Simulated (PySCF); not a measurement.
# C6H12Si (SMILES C#C[C@H](C)C[SiH2]C): what the fields show

```yaml
atoms:
  - { symbol: C, position_ang: [-1.9266, 1.6403, 1.7781] }
  - { symbol: C, position_ang: [-1.6081, 0.9894, 0.8258] }
  - { symbol: C, position_ang: [-1.2518, 0.1556, -0.3077] }
  - { symbol: C, position_ang: [-2.3773, -0.8507, -0.5719] }
  - { symbol: C, position_ang: [0.0796, -0.5577, -0.0467] }
  - { symbol: Si, position_ang: [1.5641, 0.6267, 0.0975] }
  - { symbol: C, position_ang: [3.1336, -0.4043, 0.3764] }
  - { symbol: H, position_ang: [-2.1956, 2.2270, 2.6051] }
  - { symbol: H, position_ang: [-1.1434, 0.8037, -1.1864] }
  - { symbol: H, position_ang: [-2.4966, -1.5146, 0.2822] }
  - { symbol: H, position_ang: [-2.1478, -1.4508, -1.4504] }
  - { symbol: H, position_ang: [-3.3210, -0.3355, -0.7393] }
  - { symbol: H, position_ang: [-0.0186, -1.1535, 0.8635] }
  - { symbol: H, position_ang: [0.2523, -1.2634, -0.8630] }
  - { symbol: H, position_ang: [1.3698, 1.5605, 1.2107] }
  - { symbol: H, position_ang: [1.6910, 1.3840, -1.1577] }
  - { symbol: H, position_ang: [3.3118, -1.0961, -0.4419] }
  - { symbol: H, position_ang: [4.0060, 0.2358, 0.4579] }
  - { symbol: H, position_ang: [3.0688, -0.9869, 1.2907] }
```

Geometry: GFN2-xTB.

The calculation used PBE0/pcSseg-1, SCF density, gas phase, non-relativistic (PySCF 2.14.0).

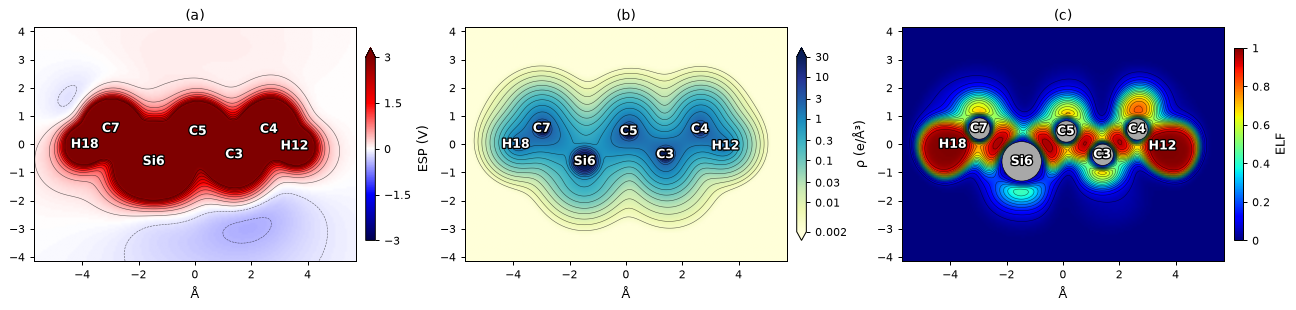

Figure 1. (a) molecular electrostatic potential; (b) electron density; (c) electron localisation function on the plane of atoms C5, Si6 and C7. Grey discs cover the atomic cores in the ELF map.

### Describe what can be read from this map.

Atoms in the plane: C, Si and H. C–Si (1.90 Å): the density is about 0.91 e/Å³ at the midpoint; the ELF peaks at about 0.95 between the atoms; a shared electron pair. In this plane, outside the dense part of the molecule, the potential is most negative (−0.5 V) near C2, which lies off the plane.

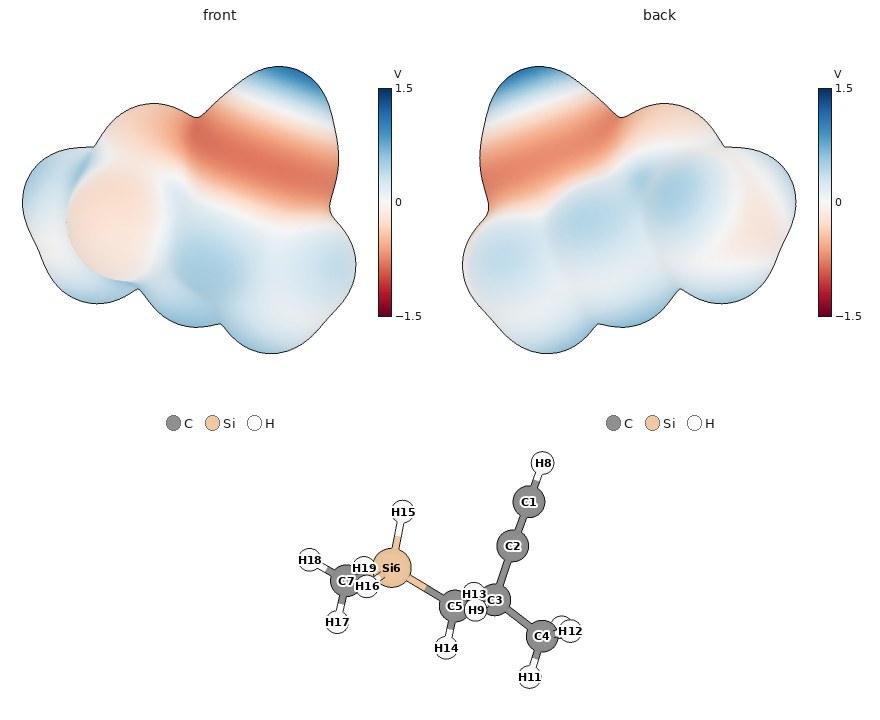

Figure 2. The molecular electrostatic potential painted on the density surface at 0.001 e/bohr³, seen from the front and from behind; the colour scale runs from red (negative) to blue (positive). The bare structure is drawn below in the same view.

### Which sites attract a positive test charge, and which a negative one?

A positive charge is drawn to the negative regions and a negative charge to the positive ones. The most negative region (about −0.8 V) lies over C1 and C2, the most positive (about +1.0 V) over H8.

### What dipole moment does the calculation give?

Its dipole moment is 0.97 D.

Time and hardware: the PBE0/pcSseg-1 NMR shielding run behind this (19 atoms in its input) took 93 s of wall time on one thread of Intel Xeon at 2.5 GHz, with a peak memory of 0.84 GiB. The host was shared with other jobs, which can slow a run.
